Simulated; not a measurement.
# PbO (model cell, started as zinc blende): a soft mode frozen in, part 2 of 3

Aim: this structure of PbO (model cell, started as zinc blende) is to be tested for unstable modes, and one is followed downhill.

DFT PBEsol, scalar-relativistic, plane waves, PAW.

So far, highest frequency on the path or at a solved wavevector (cm⁻¹): step 2 (phonons on a q mesh) 348. Also lowest frequency on the path (cm⁻¹): step 2 -141.

The structure was built from a prototype and need not be the compound's stable phase.

**6. Relaxation from the frozen mode**

Starting from the lowest point found, all atoms and the cell are let go, so that strain and other modes of the same symmetry can join in.

The input, input.yaml:

```yaml
crystal:
  lattice:
    - [0.0, -2.7862023436, -2.7862023436]
    - [0.0, 2.7862023436, -2.7862023436]
    - [5.5724046872, 0.0, 0.0]
  atoms:
    - { symbol: Pb, position: [0.5060598954, 0.5015392703, 0.5] }
    - { symbol: Pb, position: [-0.0060598954, -0.0015392703, 0.0] }
    - { symbol: O, position: [0.0787127813, 0.4800062151, 0.75] }
    - { symbol: O, position: [0.4212872187, 0.0199937849, 0.25] }
kpoints:
  mp_grid: { grid: [8, 8, 6] }
hamiltonian:
  xc: pbesol
scf:
  occupations: { method: fixed }
output:
  forces: true
  stress: true
  eigenvalues: true
relax:
  adjacent_minimum: "off"
  f_tol: 0.002
  max_steps: 120
  cell: { stress_tol: 0.03 }
```

The run is started by

```console
dft run input.yaml --threads 4 --pin off --max-ram 7168MiB --backend cpu --events-out ev --progress --plain --runs-dir out
```

Numbers of over 12 decimals in the logs are rounded to 6 here.

The program printed:

```text
[...]
Crystal: 4 atoms, lattice volume = 86.516 Å³
Basis set: ecut = 420 eV, 1715 PW (Γ), exchange–correlation on 54×54×80 points (8 copies of the dense FFT grid, shifted against one another)
Bands: 24, of which v1, the nominal top of the filled ones, is band 20 counted from 1 (19 counted from 0)
Symmetry: 2 space group operations
[...]
k-points: 136 of 384 (time reversal used)
[...]
SCF iter   1: F=—  HF=-24630.051929 eV  |F-HF|=—  |Δ(HF+E_count)|=         —  Δρ=1.85e-2  dr2=3.05e-1  ethr=1.77e-3  ⟨swp⟩=5.0  Hψ=12251  notcnv=0  defer=266
[...]
SCF iter   8: F=-24629.996026 eV  HF=-24629.996026 eV  |F-HF|=2.00e-10  |Δ(HF+E_count)|=   5.74e-8  Δρ=1.55e-6  dr2=1.43e-9  ethr=2.50e-10  ⟨swp⟩=8.0  Hψ=18199  notcnv=0
SCF 1 converged in 8 iterations: F = -24629.996026 eV  dr2 = 1.43e-9
[...]
relax step   1: F+E_penalty+E_count = -24629.99602641 eV  Δ(F+E_penalty+E_count) = +0.000e0 eV  max|allowed force component| = 4.267e-1 eV/Å  Δτ_max = 0.0000 Å  P = +0.343 GPa  Ω = 86.516 Å³  (8 SCF iters, dr2 threshold 1.00e-7 eV, accepted)
Crystal: 4 atoms, lattice volume = 83.914 Å³
Basis set: ecut = 420 eV, 1663 PW (Γ), exchange–correlation on 54×54×80 points (8 copies of the dense FFT grid, shifted against one another)
[...]
iter 1 solved again at ethr=3.25e-4 eV; its pass at ethr=3.10e-3 eV (dr2=1.30e-1 eV) is discarded
[...]
SCF iter   7: F=-24630.106651 eV  HF=-24630.106651 eV  |F-HF|=6.37e-8  |Δ(HF+E_count)|=   1.62e-6  Δρ=9.01e-6  dr2=7.47e-8  ethr=1.00e-9  ⟨swp⟩=9.9  Hψ=20587  notcnv=0
[...]
SCF 2 converged in 7 iterations: F = -24630.106651 eV  dr2 = 7.47e-8
[...]
relax step   2: F+E_penalty+E_count = -24630.10665058 eV  Δ(F+E_penalty+E_count) = -1.106e-1 eV  max|allowed force component| = 3.690e-1 eV/Å  Δτ_max = 0.1947 Å  P = -2.221 GPa  Ω = 83.914 Å³  energy of the carried Pulay correction = +4.998e-3 eV  (7 SCF iters, dr2 threshold 4.00e-7 eV, accepted)
Crystal: 4 atoms, lattice volume = 82.368 Å³
Basis set: ecut = 420 eV, 1627 PW (Γ), exchange–correlation on 54×54×80 points (8 copies of the dense FFT grid, shifted against one another)
[...]
SCF iter   6: F=-24630.170914 eV  HF=-24630.170914 eV  |F-HF|=6.19e-8  |Δ(HF+E_count)|=   1.25e-6  Δρ=8.63e-6  dr2=6.15e-8  ethr=1.00e-9  ⟨swp⟩=11.1  Hψ=21278  notcnv=0
SCF 3 converged in 6 iterations: F = -24630.170914 eV  dr2 = 6.15e-8
relax step   3: F+E_penalty+E_count = -24630.17091369 eV  Δ(F+E_penalty+E_count) = -6.426e-2 eV  max|allowed force component| = 2.102e-1 eV/Å  Δτ_max = 0.0339 Å  P = -0.920 GPa  Ω = 82.368 Å³  energy of the carried Pulay correction = +8.040e-3 eV  (6 SCF iters, dr2 threshold 4.00e-7 eV, accepted)
[... from here on, the SCF cycles and remarks between the steps are left out ...]
relax step   4: F+E_penalty+E_count = -24630.27131059 eV  Δ(F+E_penalty+E_count) = -1.004e-1 eV  max|allowed force component| = 2.138e-1 eV/Å  Δτ_max = 0.1881 Å  P = +0.098 GPa  Ω = 78.980 Å³  energy of the carried Pulay correction = +1.491e-2 eV  (7 SCF iters, dr2 threshold 4.00e-7 eV, accepted)
relax step   5: F+E_penalty+E_count = -24630.39503894 eV  Δ(F+E_penalty+E_count) = -1.237e-1 eV  max|allowed force component| = 1.197e-1 eV/Å  Δτ_max = 0.2000 Å  P = -0.128 GPa  Ω = 78.852 Å³  energy of the carried Pulay correction = +1.517e-2 eV  (7 SCF iters, dr2 threshold 4.00e-7 eV, accepted)
relax step   6: F+E_penalty+E_count = -24630.47778026 eV  Δ(F+E_penalty+E_count) = -8.274e-2 eV  max|allowed force component| = 3.661e-1 eV/Å  Δτ_max = 0.1950 Å  P = +1.242 GPa  Ω = 79.006 Å³  energy of the carried Pulay correction = +1.485e-2 eV  (7 SCF iters, dr2 threshold 4.00e-7 eV, accepted)
relax step   7: F+E_penalty+E_count = -24630.54222018 eV  Δ(F+E_penalty+E_count) = -6.444e-2 eV  max|allowed force component| = 8.510e-2 eV/Å  Δτ_max = 0.0995 Å  P = +0.471 GPa  Ω = 80.142 Å³  energy of the carried Pulay correction = +1.252e-2 eV  (7 SCF iters, dr2 threshold 4.00e-7 eV, accepted)
relax step   8: F+E_penalty+E_count = -24630.56606516 eV  Δ(F+E_penalty+E_count) = -2.384e-2 eV  max|allowed force component| = 2.538e-1 eV/Å  Δτ_max = 0.1980 Å  P = -1.910 GPa  Ω = 80.338 Å³  energy of the carried Pulay correction = +1.212e-2 eV  (7 SCF iters, dr2 threshold 4.00e-7 eV, accepted)
relax step   9: F+E_penalty+E_count = -24630.45846629 eV  Δ(F+E_penalty+E_count) = +1.076e-1 eV  max|allowed force component| = 9.545e-1 eV/Å  Δτ_max = 0.1231 Å  P = +2.490 GPa  Ω = 81.283 Å³  energy of the carried Pulay correction = +1.021e-2 eV  (7 SCF iters, dr2 threshold 4.00e-7 eV, rejected (line search))
relax step  10: F+E_penalty+E_count = -24630.59602754 eV  Δ(F+E_penalty+E_count) = -2.996e-2 eV  max|allowed force component| = 1.542e-1 eV/Å  Δτ_max = 0.0937 Å  P = +0.190 GPa  Ω = 78.876 Å³  energy of the carried Pulay correction = +1.512e-2 eV  (10 SCF iters, accepted)
relax step  11: F+E_penalty+E_count = -24630.62857409 eV  Δ(F+E_penalty+E_count) = -3.255e-2 eV  max|allowed force component| = 1.775e-1 eV/Å  Δτ_max = 0.0724 Å  P = +0.661 GPa  Ω = 77.059 Å³  energy of the carried Pulay correction = +1.893e-2 eV  (6 SCF iters, dr2 threshold 4.00e-7 eV, accepted)
relax step  12: F+E_penalty+E_count = -24630.67619031 eV  Δ(F+E_penalty+E_count) = -4.762e-2 eV  max|allowed force component| = 2.288e-1 eV/Å  Δτ_max = 0.0690 Å  P = +0.273 GPa  Ω = 75.383 Å³  energy of the carried Pulay correction = +2.251e-2 eV  (6 SCF iters, dr2 threshold 4.00e-7 eV, accepted)
relax step  13: F+E_penalty+E_count = -24630.74237940 eV  Δ(F+E_penalty+E_count) = -6.619e-2 eV  max|allowed force component| = 2.531e-1 eV/Å  Δτ_max = 0.0913 Å  P = +0.932 GPa  Ω = 73.375 Å³  energy of the carried Pulay correction = +2.691e-2 eV  (7 SCF iters, dr2 threshold 4.00e-7 eV, accepted)
relax step  14: F+E_penalty+E_count = -24630.78680625 eV  Δ(F+E_penalty+E_count) = -4.443e-2 eV  max|allowed force component| = 1.543e-1 eV/Å  Δτ_max = 0.1222 Å  P = -1.024 GPa  Ω = 75.288 Å³  energy of the carried Pulay correction = +2.272e-2 eV  (7 SCF iters, dr2 threshold 4.00e-7 eV, accepted)
relax step  15: F+E_penalty+E_count = -24630.79900323 eV  Δ(F+E_penalty+E_count) = -1.220e-2 eV  max|allowed force component| = 6.962e-3 eV/Å  Δτ_max = 0.0194 Å  P = +0.054 GPa  Ω = 74.511 Å³  energy of the carried Pulay correction = +2.441e-2 eV  (5 SCF iters, dr2 threshold 4.00e-7 eV, accepted)
[...]
relax step  23: F+E_penalty+E_count = -24630.87797293 eV  Δ(F+E_penalty+E_count) = -1.092e-2 eV  max|allowed force component| = 1.267e-1 eV/Å  Δτ_max = 0.0350 Å  P = +0.497 GPa  Ω = 77.328 Å³  energy of the carried Pulay correction = -6.282e-3 eV  (6 SCF iters, dr2 threshold 4.00e-7 eV, accepted)
relax step  24: F+E_penalty+E_count = -24630.88187552 eV  Δ(F+E_penalty+E_count) = -3.903e-3 eV  max|allowed force component| = 3.649e-3 eV/Å  Δτ_max = 0.0134 Å  P = +0.007 GPa  Ω = 78.101 Å³  energy of the carried Pulay correction = -8.038e-3 eV  (6 SCF iters, dr2 threshold 4.00e-7 eV, accepted)
relax step  25: F+E_penalty+E_count = -24630.88191143 eV  Δ(F+E_penalty+E_count) = -3.591e-5 eV  max|allowed force component| = 3.117e-3 eV/Å  Δτ_max = 0.0028 Å  P = +0.003 GPa  Ω = 78.103 Å³  energy of the carried Pulay correction = -8.039e-3 eV  (6 SCF iters, dr2 threshold 8.67e-9 eV, accepted)
relax step  26: F+E_penalty+E_count = -24630.88197636 eV  Δ(F+E_penalty+E_count) = -6.493e-5 eV  max|allowed force component| = 1.573e-4 eV/Å  Δτ_max = 0.0008 Å  P = +0.001 GPa  Ω = 78.080 Å³  energy of the carried Pulay correction = -7.986e-3 eV  (6 SCF iters, dr2 threshold 6.07e-10 eV, accepted)
relax step  27: F+E_penalty+E_count = -24630.90106353 eV  Δ(F+E_penalty+E_count) = -1.909e-2 eV  max|allowed force component| = 1.999e-3 eV/Å  Δτ_max = 0.0000 Å  P = +0.330 GPa  Ω = 78.080 Å³  stress off target by 7.58e-1 GPa  SCF on the basis re-selected at this cell (its energy is not comparable with the rows above)  (7 SCF iters)
relax step  28: F+E_penalty+E_count = -24630.90353323 eV  Δ(F+E_penalty+E_count) = -2.470e-3 eV  max|allowed force component| = 1.681e-3 eV/Å  Δτ_max = 0.0122 Å  P = +0.161 GPa  Ω = 79.196 Å³  energy of the carried Pulay correction = -2.532e-3 eV  (5 SCF iters, dr2 threshold 4.00e-7 eV, accepted)
relax step  29: F+E_penalty+E_count = -24630.90105202 eV  Δ(F+E_penalty+E_count) = +2.481e-3 eV  max|allowed force component| = 1.798e-2 eV/Å  Δτ_max = 0.0154 Å  P = -0.082 GPa  Ω = 80.577 Å³  energy of the carried Pulay correction = -6.022e-3 eV  (5 SCF iters, dr2 threshold 2.90e-7 eV, accepted)
relax step  30: F+E_penalty+E_count = -24630.90222274 eV  Δ(F+E_penalty+E_count) = -1.171e-3 eV  max|allowed force component| = 2.713e-4 eV/Å  Δτ_max = 0.0043 Å  P = -0.003 GPa  Ω = 80.219 Å³  energy of the carried Pulay correction = -5.090e-3 eV  (5 SCF iters, dr2 threshold 5.08e-8 eV, accepted)
relax step  31: F+E_penalty+E_count = -24630.90885760 eV  Δ(F+E_penalty+E_count) = -6.635e-3 eV  max|allowed force component| = 8.248e-4 eV/Å  Δτ_max = 0.0000 Å  P = +0.036 GPa  Ω = 80.219 Å³  stress off target by 1.59e-1 GPa  SCF on the basis re-selected at this cell (its energy is not comparable with the rows above)  (6 SCF iters)
relax step  32: F+E_penalty+E_count = -24630.90857847 eV  Δ(F+E_penalty+E_count) = +2.791e-4 eV  max|allowed force component| = 3.520e-3 eV/Å  Δτ_max = 0.0066 Å  P = +0.045 GPa  Ω = 80.559 Å³  energy of the carried Pulay correction = -7.258e-4 eV  (5 SCF iters, dr2 threshold 6.35e-8 eV, accepted)
relax step  33: F+E_penalty+E_count = -24630.90768268 eV  Δ(F+E_penalty+E_count) = +8.958e-4 eV  max|allowed force component| = 6.339e-2 eV/Å  Δτ_max = 0.0026 Å  P = -0.318 GPa  Ω = 80.762 Å³  energy of the carried Pulay correction = -1.160e-3 eV  (6 SCF iters, dr2 threshold 1.39e-8 eV, rejected (line search))
relax step  34: F+E_penalty+E_count = -24630.90844537 eV  Δ(F+E_penalty+E_count) = +1.331e-4 eV  max|allowed force component| = 1.765e-3 eV/Å  Δτ_max = 0.0014 Å  P = +0.024 GPa  Ω = 80.638 Å³  energy of the carried Pulay correction = -8.941e-4 eV  (8 SCF iters, accepted)
relax step  35: F+E_penalty+E_count = -24630.90821214 eV  Δ(F+E_penalty+E_count) = +2.332e-4 eV  max|allowed force component| = 9.375e-5 eV/Å  Δτ_max = 0.0024 Å  P = +0.001 GPa  Ω = 80.755 Å³  energy of the carried Pulay correction = -1.149e-3 eV  (6 SCF iters, dr2 threshold 4.38e-9 eV, accepted)
relax step  36: F+E_penalty+E_count = -24630.90945947 eV  Δ(F+E_penalty+E_count) = -1.247e-3 eV  max|allowed force component| = 2.096e-4 eV/Å  Δτ_max = 0.0000 Å  P = +0.007 GPa  Ω = 80.755 Å³  stress off target by 3.16e-2 GPa  SCF on the basis re-selected at this cell (its energy is not comparable with the rows above)  (6 SCF iters)
relax step  37: F+E_penalty+E_count = -24630.90921900 eV  Δ(F+E_penalty+E_count) = +2.405e-4 eV  max|allowed force component| = 4.433e-4 eV/Å  Δτ_max = 0.0043 Å  P = +0.005 GPa  Ω = 80.895 Å³  energy of the carried Pulay correction = -2.972e-4 eV  (6 SCF iters, dr2 threshold 2.50e-9 eV, accepted)
relax step  38: F+E_penalty+E_count = -24630.90952123 eV  Δ(F+E_penalty+E_count) = -3.022e-4 eV  max|allowed force component| = 4.555e-4 eV/Å  Δτ_max = 0.0000 Å  P = +0.006 GPa  Ω = 80.895 Å³  stress off target by 3.20e-2 GPa  SCF on the basis re-selected at this cell (its energy is not comparable with the rows above)  (5 SCF iters)
relax step  39: F+E_penalty+E_count = -24630.90949318 eV  Δ(F+E_penalty+E_count) = +2.805e-5 eV  max|allowed force component| = 2.974e-3 eV/Å  Δτ_max = 0.0030 Å  P = +0.002 GPa  Ω = 80.920 Å³  energy of the carried Pulay correction = -5.007e-5 eV  (6 SCF iters, dr2 threshold 2.56e-9 eV, accepted)
relax step  40: F+E_penalty+E_count = -24630.90953460 eV  Δ(F+E_penalty+E_count) = -4.142e-5 eV  max|allowed force component| = 1.219e-4 eV/Å  Δτ_max = 0.0010 Å  P = -0.000 GPa  Ω = 80.901 Å³  energy of the carried Pulay correction = -1.281e-5 eV  (6 SCF iters, dr2 threshold 5.53e-10 eV, accepted)
[...]
SCF iter   5: F=-24630.909576 eV  HF=-24630.909576 eV  |F-HF|=1.09e-11  |Δ(HF+E_count)|=  5.09e-11  Δρ=5.94e-8  dr2=8.83e-13  ethr=1.00e-12  ⟨swp⟩=10.2  Hψ=22950  notcnv=0
SCF 41 converged in 5 iterations: F = -24630.909576 eV  dr2 = 8.83e-13
relax step  41: F+E_penalty+E_count = -24630.90957613 eV  Δ(F+E_penalty+E_count) = -4.153e-5 eV  max|allowed force component| = 1.040e-4 eV/Å  Δτ_max = 0.0000 Å  P = -0.000 GPa  Ω = 80.901 Å³  stress off target by 1.18e-2 GPa  SCF on the basis re-selected at this cell (its energy is not comparable with the rows above)  (5 SCF iters)
[...]
SCF converged after 5 iterations
Free energy (F): -24630.909576 eV
[...]
Internal energy: -24630.909576 eV  (E = F + TS)
E sigma→0 (E₀):  -24630.909576 eV
Fermi energy:    8.145208 eV
[...]
--- Forces (eV/Å), atoms counted from 1 ---
  atom   1  Pb     0.00000398    -0.00004020     0.00000473
  atom   2  Pb     0.00000398     0.00004020    -0.00000473
  atom   3  O     -0.00000399     0.00010396     0.00007193
  atom   4  O     -0.00000399    -0.00010396    -0.00007193
  max |Σ_I F_I| component: 2.80e-8 eV/Å
--- Stress (GPa, compression-positive) ---
       -0.011150       0.000000       0.000000
        0.000000       0.005612      -0.006288
        0.000000      -0.006288       0.005510
  P = ⅓ Tr σ = -0.0000 GPa (-0.000 kbar)
--- Band table (eV; the first three rows and the last of 136) ---
  k-point 0: bands = [... 16 lower, 6.4448, 6.4729, 6.4747, 8.1304, 10.3811, 13.3814, 13.7698, 13.8694]
  k-point 1: bands = [... 16 lower, 5.9010, 6.2879, 6.4147, 8.1117, 11.0897, 12.2815, 13.7733, 13.9421]
  k-point 2: bands = [... 16 lower, 5.4822, 5.7925, 6.0526, 7.5420, 11.4154, 11.7590, 13.5761, 14.3917]
  k-point 135: bands = [... 16 lower, 5.9487, 5.9487, 7.1044, 7.1044, 11.5948, 11.5948, 12.7016, 12.7016]
--- Relaxed structure (35 steps of the walk, 32 accepted, 6 SCFs on fresh bases) ---
  F+E_penalty+E_count = -24630.90957613 eV   max|allowed force component| = 1.040e-4 eV/Å   (the final SCF, on the basis selected at the relaxed cell)
  cell:  # Å, volume = 80.9007 Å³
    - [0.0, -3.598478, -3.598464]
    - [0.0, 2.807901, -2.807887]
    - [4.003351, 0.0, 0.0]
  atoms:
    - { symbol: Pb, position: [0.482812, 0.500003, 0.375000] }
    - { symbol: Pb, position: [0.017188, -2.9464019786276663e-6, -0.125000] }
    - { symbol: O, position: [0.251743, 0.499999, 0.875000] }
    - { symbol: O, position: [0.248257, 9.231615989147013e-7, 0.375000] }
```

Elapsed: 2.3 min, on 4 threads of Intel Xeon 6975P-C (Granite Rapids), shared host; peak memory 0.66 GiB; 8.9 min of CPU time.

Step by step (22 of 41):

```tsv
step	energy less that of the first step (eV)	largest force component (eV/Å)	pressure (GPa)	volume (Å³)
1	0.0000	0.4267	0.34	86.52
3	-0.1749	0.2102	-0.92	82.37
5	-0.3990	0.1197	-0.13	78.85
7	-0.5462	0.0851	0.47	80.14
9	-0.4624	0.9545	2.49	81.28
11	-0.6325	0.1775	0.66	77.06
12	-0.6802	0.2288	0.27	75.38
14	-0.7908	0.1543	-1.02	75.29
16	-0.8033	0.0023	0.03	74.54
18	-0.8036	0.0038	0.03	74.53
20	-0.8036	0.0001	0.00	74.54
22	-0.8710	0.0640	0.28	75.48
24	-0.8858	0.0036	0.01	78.10
26	-0.8859	0.0002	0.00	78.08
28	-0.9075	0.0017	0.16	79.20
30	-0.9062	0.0003	0.00	80.22
31*	-0.9128	0.0008	0.04	80.22
33	-0.9117	0.0634	-0.32	80.76
35	-0.9122	0.0001	0.00	80.75
37	-0.9132	0.0004	0.00	80.89
39	-0.9135	0.0030	0.00	80.92
41*	-0.9135	0.0001	0.00	80.90
```

Relaxation steps marked * repeat the geometry before them on a plane-wave basis chosen anew for their cell, so energy and pressure can jump there. Other such steps can lie between the rows shown. Relaxation steps 9, 19, 33 were tried and not accepted.

Forces are held to the 2 operations that the run works with; a distortion that breaks them can't arise in this run.

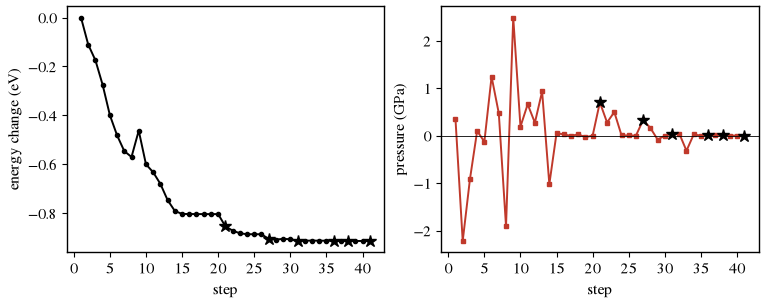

Energy and pressure along the relaxation. Stars mark steps on a basis chosen anew.

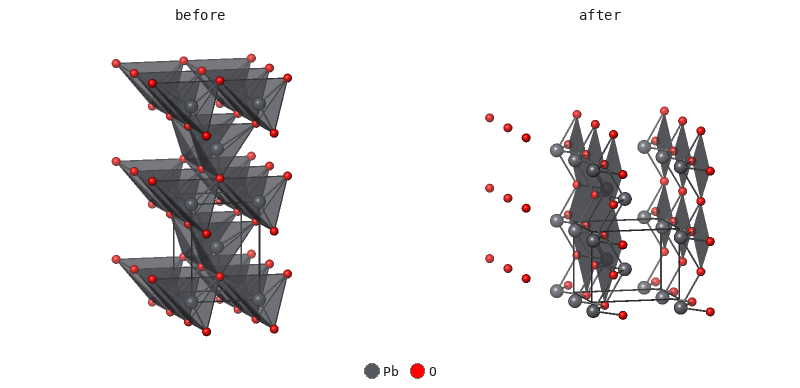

Before and after, at one scale. Bonds to atoms that aren't drawn are left out.

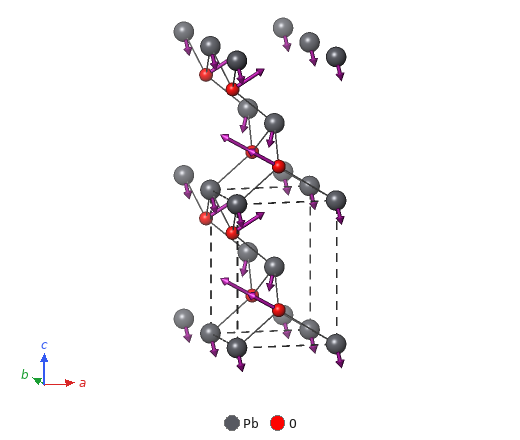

Displacements in the relaxation, exaggerated, measured against the changing cell; the longest in the cell stands for 1.02 Å. Bonds to atoms that aren't drawn are left out. 1×2×2 cells are drawn. Some periodic images of atoms are drawn too.

```tsv
cell as run	before	after	change
a (Å)	3.940	5.089	+29.2 %
b (Å)	3.940	3.971	+0.8 %
c (Å)	5.572	4.003	-28.2 %
volume (Å³/atom)	21.63	20.23	-6.5 %
```

The atoms that moved most (Å, as changes of fractional coordinates times the final cell):

```tsv
atom	dx	dy	dz	length
O3	0.500	-0.567	-0.679	1.016
O4	0.500	0.567	0.679	1.016
Pb2	-0.500	-0.079	-0.088	0.514
Pb1	-0.500	0.079	0.088	0.514
```

Final coordinates:

```cif
data_structure
_symmetry_space_group_name_H-M 'P 1'
_symmetry_Int_Tables_number 1
_cell_length_a 5.0890
_cell_length_b 3.9710
_cell_length_c 4.0034
_cell_angle_alpha 90.000
_cell_angle_beta 90.000
_cell_angle_gamma 90.000
_cell_volume 80.90
loop_
_atom_site_label
_atom_site_type_symbol
_atom_site_fract_x
_atom_site_fract_y
_atom_site_fract_z
_atom_site_occupancy
Pb1 Pb 0.48281 0.50000 0.37500 1
Pb2 Pb 0.01719 0.00000 0.87500 1
O3 O 0.25174 0.50000 0.87500 1
O4 O 0.24826 0.00000 0.37500 1
```

Numbers from this step:

| Quantity | Value |
| --- | --- |
| pressure | -9.42e-6 GPa |
| gap on the k-mesh | 1.236 eV |
| volume per atom | 20.23 Å³ |

The distorted start has space group P2_1; the relaxation ends in Pmmn.

**7. The new phase in its own primitive cell**

The relaxed structure is symmetrised, reduced to its primitive cell and relaxed tightly, as its phonons need.

The input, input.yaml:

```yaml
crystal:
  lattice:
    - [3.9709620279, 0.0, 0.0]
    - [0.0, 4.0033512969, 0.0]
    - [0.0, 0.0, 5.0890069473]
  atoms:
    - { symbol: Pb, position: [0.5, 0.0, 0.2328116374] }
    - { symbol: Pb, position: [0.0, 0.5, 0.7671883626] }
    - { symbol: O, position: [0.5, 0.5, 0.0017427141] }
    - { symbol: O, position: [0.0, 0.0, 0.9982572859] }
kpoints:
  mp_grid: { grid: [6, 6, 6] }
hamiltonian:
  xc: pbesol
scf:
  occupations: { method: fixed }
output:
  forces: true
  stress: true
  eigenvalues: true
relax:
  adjacent_minimum: "off"
  f_tol: 0.001
  max_steps: 60
  cell: { stress_tol: 0.01 }
```

The program printed:

```text
[...]
Crystal: 4 atoms, lattice volume = 80.901 Å³
Basis set: ecut = 420 eV, 1601 PW (Γ), exchange–correlation on 54×54×72 points (8 copies of the dense FFT grid, shifted against one another)
Bands: 24, of which v1, the nominal top of the filled ones, is band 20 counted from 1 (19 counted from 0)
Symmetry: 8 space group operations
[...]
k-points: 64 of 216
[...]
--- Relaxed structure (6 steps of the walk, 4 accepted, 1 SCFs on fresh bases) ---
[...]
cell:  # Å, volume = 80.9026 Å³
    - [3.978343, 0.0, 0.0]
    - [0.0, 3.995968, 0.0]
    - [0.0, 0.0, 5.089070]
  atoms:
    - { symbol: Pb, position: [0.5, 0.0, 0.232809] }
    - { symbol: Pb, position: [0.0, 0.500000, 0.767191] }
    - { symbol: O, position: [0.5, 0.500000, 0.000947117] }
    - { symbol: O, position: [0.0, 0.0, 0.999053] }
[key lines of the parts left out:]
SCF converged after 5 iterations
Free energy (F): -24630.909503 eV
Fermi energy:    8.130429 eV
P = ⅓ Tr σ = 0.0004 GPa (0.004 kbar)
```

Elapsed: 7 s, on 4 threads; peak memory 0.48 GiB; 26 s of CPU time.

Relaxation path:

```tsv
step	energy less that of the first step (eV)	largest force component (eV/Å)	pressure (GPa)	volume (Å³)
1	0.0000	0.0002	0.00	80.90
2	0.0000	0.0004	0.00	80.90
3	0.0004	0.0584	-0.21	80.95
4	0.0000	0.0057	0.02	80.89
5	0.0000	0.0083	0.00	80.89
6	0.0000	0.0001	0.00	80.90
7*	0.0000	0.0001	0.00	80.90
```

Relaxation steps marked * repeat the geometry before them on a plane-wave basis chosen anew for their cell, so energy and pressure can jump there. Relaxation steps 3, 5 were tried and not accepted.

Forces are held to the 8 operations that the run works with; a distortion that breaks them can't arise in this run.

```tsv
conventional cell, symmetrised	before	after	change
a (Å)	3.971	3.978	+0.2 %
b (Å)	4.003	3.996	-0.2 %
c (Å)	5.089	5.089	+0.0 %
volume (Å³/atom)	20.23	20.23	+0.0 %
```

Final coordinates:

```cif
data_structure
_symmetry_space_group_name_H-M 'P 1'
_symmetry_Int_Tables_number 1
_cell_length_a 3.9783
_cell_length_b 3.9960
_cell_length_c 5.0891
_cell_angle_alpha 90.000
_cell_angle_beta 90.000
_cell_angle_gamma 90.000
_cell_volume 80.90
loop_
_atom_site_label
_atom_site_type_symbol
_atom_site_fract_x
_atom_site_fract_y
_atom_site_fract_z
_atom_site_occupancy
Pb1 Pb 0.50000 0.00000 0.23281 1
Pb2 Pb 0.00000 0.50000 0.76719 1
O3 O 0.50000 0.50000 0.00095 1
O4 O 0.00000 0.00000 0.99905 1
```

This step gave:

```
pressure           : 3.70e-4 GPa
gap on the k-mesh  : 1.251 eV
direct gap on mesh : 2.209 eV
```

The largest force component left is 0.066 meV/Å and the pressure is 0.000 GPa, within the tolerances set. The cell now holds 20.23 Å³/atom.

(Continued in part 3 of 3.)

[Logs are printed without paths, hosts, clocks, repeated set-up lines and the standing remarks that a program may print on its own settings, such as how far it seeks lower states.]

[Hosts, paths, dates, database ids (printed as entryN), source tags and the programs' standing remarks are cut or masked in the printed files.]
